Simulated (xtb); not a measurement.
# AlH2OF3 (SMILES [OH2]->[Al]([F])([F])[F]) at GFN1-xTB

Aim: the vertical singlet–triplet gap of AlH2OF3 at GFN1-xTB, from 2 runs. 

The results are computed with xtb 6.7.1.

9 further runs of the same task are left out: 9 set aside as unsound or not needed.

## 1. The molecule

AlH2OF3 has 7 atoms, charge 0, and is taken as a singlet. SMILES: `[OH2]->[Al]([F])([F])[F]`. The shape comes from GFN2-xTB, which is rough for such elements, and wasn't checked as a minimum.

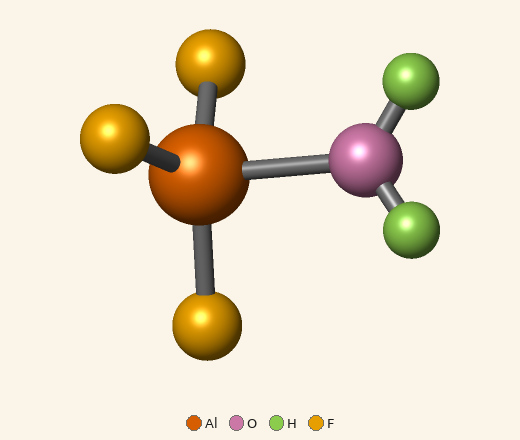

Viewed from a chosen angle; aluminium orange, oxygen pink, hydrogen green, fluorine amber.

## 2. Energy and forces at GFN1-xTB

Input file start.xyz:

```xyz
7
Al(H2O)F3
Al     0.03996000    -0.06617000    -0.85623000
O     -0.02551000     0.04954000     1.03028000
H     -0.72848000    -0.33721000     1.56101000
H      0.58287000     0.57203000     1.56145000
F      1.67751000    -0.04138000    -1.02317000
F     -0.76548000     1.30929000    -1.27250000
F     -0.78087000    -1.48610000    -1.00084000
```

On the command line:

```console
$ xtb start.xyz --json --chrg 0 --grad --gfn 1 | tee xtb.out
```

Output:

```text
* xtb version 6.7.1
[...]
          :  # basis functions                  30          :
[...]
          :  # electrons                        32          :
[...]
          :  Hamiltonian                  GFN1-xTB          :
[...]
          :  net charge                          0          :
          :  unpaired electrons                  0          :
[...]
   *** convergence criteria satisfied after 8 iterations ***
[...]
         ::                     SUMMARY                     ::
         :::::::::::::::::::::::::::::::::::::::::::::::::::::
         :: total energy             -22.714584231968 Eh    ::
         :: gradient norm              0.009639916960 Eh/a0 ::
         :: HOMO-LUMO gap              5.757122852029 eV    ::
         ::.................................................::
         :: SCC energy               -22.777084840931 Eh    ::
         :: -> electrostatic           0.113615288020 Eh    ::
         :: repulsion energy           0.063890978526 Eh    ::
         :: dispersion energy         -0.001390369562 Eh    ::
         :: halogen bond corr.         0.000000000000 Eh    ::
         :: add. restraining           0.000000000000 Eh    ::
         :: total charge               0.000000000000 e     ::
         :::::::::::::::::::::::::::::::::::::::::::::::::::::
[...]
        16        2.0000           -0.4853130             -13.2060 (HOMO)
        17                         -0.2737427              -7.4489 (LUMO)
[...]
     #   Z sym  total        # sym  WBO       # sym  WBO       # sym  WBO
 ---------------------------------------------------------------------------
     1  13      3.643 --     6      1.048     5      1.046     7      1.043
                             2      0.491
     2   8      2.173 --     4      0.823     3      0.823     1      0.491
     3   1      0.844 --     2      0.823
     4   1      0.843 --     2      0.823
     5   9      1.139 --     1      1.046
     6   9      1.140 --     1      1.048
     7   9      1.137 --     1      1.043
 ---------------------------------------------------------------------------
[...]
          | TOTAL ENERGY              -22.714584231968 Eh   |
          | GRADIENT NORM               0.009639916960 Eh/α |
          | HOMO-LUMO GAP               5.757122852029 eV   |
           -------------------------------------------------
[...]
```

Standard error:

```text
normal termination of xtb
```

Run time: 0.026 s. Hardware: 1 thread of Arm Neoverse N1, shared host.

## 3. The triplet, same level

Input file mol.coord:

```
$coord
      0.075513455940     -0.125043177666     -1.618040199688  al
     -0.048206913439      0.093617032214      1.946947031679  o
     -1.376627687267     -0.637234546485      2.949881377802  h
      1.101464666261      1.080980035070      2.950712857297  h
      3.170034471321     -0.078196867037     -1.933511078933  f
     -1.446547553879      2.474199517711     -2.404676493586  f
     -1.475630438937     -2.808321993806     -1.891313494570  f
$end
```

On the command line:

```console
$ xtb mol.coord --gfn 1 --uhf 2 --grad | tee mol.out
```

Output:

```text
* xtb version 6.7.1
[...]
          :  # basis functions                  30          :
[...]
          :  # electrons                        32          :
[...]
          :  Hamiltonian                  GFN1-xTB          :
[...]
          :  net charge                          0          :
          :  unpaired electrons                  2          :
[...]
   *** convergence criteria satisfied after 20 iterations ***
[...]
         ::                     SUMMARY                     ::
         :::::::::::::::::::::::::::::::::::::::::::::::::::::
         :: total energy             -22.480828270926 Eh    ::
         :: gradient norm              0.134187297738 Eh/a0 ::
         :: HOMO-LUMO gap              2.120032813591 eV    ::
         ::.................................................::
         :: SCC energy               -22.543328879888 Eh    ::
         :: -> electrostatic           0.065207670605 Eh    ::
         :: repulsion energy           0.063890978524 Eh    ::
         :: dispersion energy         -0.001390369562 Eh    ::
         :: halogen bond corr.         0.000000000000 Eh    ::
         :: add. restraining           0.000000000000 Eh    ::
         :: total charge               0.000000000000 e     ::
         :::::::::::::::::::::::::::::::::::::::::::::::::::::
[...]
        17        1.0000           -0.2630145              -7.1570 (HOMO)
        18                         -0.1851047              -5.0370 (LUMO)
[...]
     #   Z sym  total        # sym  WBO       # sym  WBO       # sym  WBO
 ---------------------------------------------------------------------------
     1  13      2.863 --     5      0.734     7      0.733     6      0.733
                             2      0.498
     2   8      2.168 --     4      0.821     3      0.821     1      0.498
     3   1      0.932 --     2      0.821
     4   1      0.934 --     2      0.821
     5   9      0.827 --     1      0.734
     6   9      0.833 --     1      0.733
     7   9      0.825 --     1      0.733
 ---------------------------------------------------------------------------
[...]
          | TOTAL ENERGY              -22.480828270926 Eh   |
          | GRADIENT NORM               0.134187297738 Eh/α |
          | HOMO-LUMO GAP               2.120032813591 eV   |
           -------------------------------------------------
[...]
```

Standard error:

```text
normal termination of xtb
```

Wall time 0.03 s (1 thread of Arm Neoverse N1, shared host).

## 4. What came out

At GFN1-xTB:

```
                                        quantity         value
                           singlet: total energy  -22.71458 Eh
                          singlet: dipole moment        7.04 D
                            singlet: HOMO energy     -13.21 eV
                            singlet: LUMO energy      -7.45 eV
                          singlet: HOMO–LUMO gap       5.76 eV
                      singlet: dispersion energy  -3.65 kJ/mol
               singlet: largest force on an atom    0.289 eV/Å
                           triplet: total energy  -22.48083 Eh
                          triplet: dipole moment        5.61 D
            triplet: HOMO energy (partly filled)      -7.16 eV
                            triplet: LUMO energy      -5.04 eV
                      triplet: dispersion energy  -3.65 kJ/mol
               triplet: largest force on an atom    3.897 eV/Å
vertical energy of the triplet above the singlet      6.361 eV
```

The method runs without spin polarisation, so open shells lack the exchange term that lowers high spin: such gaps come out too high and can have the wrong sign. The largest force (singlet) is 0.29 eV/Å: the shape isn't a stationary point for this species at this level. At this shape the triplet lies 6.36 eV (147 kcal/mol) above the singlet.
